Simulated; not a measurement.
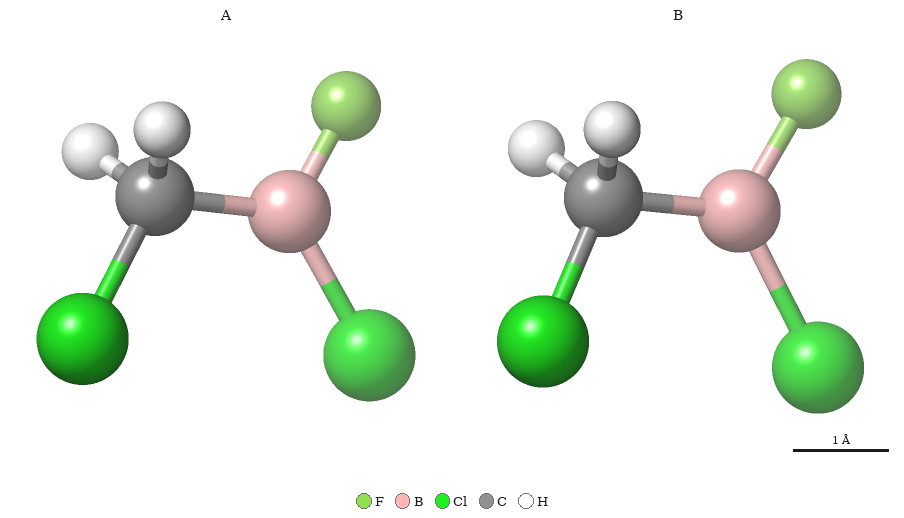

Two geometries of CH2BCl2F, drawn at one scale. One is the start of a relaxation, the other its converged end. Style: ball-and-stick. Shown at a tilt.

These are results of RKS PBE0-D4/cc-pVDZ, not measurements. Settings: no spin polarisation; force threshold 0.015 eV/Å; at most 40 steps.

Q: Which geometry has the lower energy?

A: Structure A is the relaxed one. The run was meant to prepare an end point of a later path (torsion) calculation, from a guessed geometry; whether the relaxed structure still is that end point isn't judged here. The largest move after the best rigid fit is that of the F atom, 0.16 Å. Largest moves by element: F 0.16 Å, Cl 0.14 Å, H 0.07 Å, C 0.04 Å, B 0.03 Å. Near-neighbour distances that change, for instance: B–F 1.498 → 1.331 Å, B–Cl 1.856 → 1.746 Å, C–H 1.152 → 1.102 Å, C–Cl 1.743 → 1.780 Å. Bond angles that change, for instance: Cl–C–H 112.2° → 108.2°, Cl–B–C 121.9° → 125.1°, B–C–Cl 112.9° → 115.9°. The energy falls by 68.1 kJ/mol in 7 geometry steps. Largest force component: 4.4 eV/Å at the start, 0.0075 eV/Å at the end. The run took 28 s on 1 thread of AMD EPYC 7R13 Processor (Zen 3), on a shared host, peak memory 0.21 GiB.
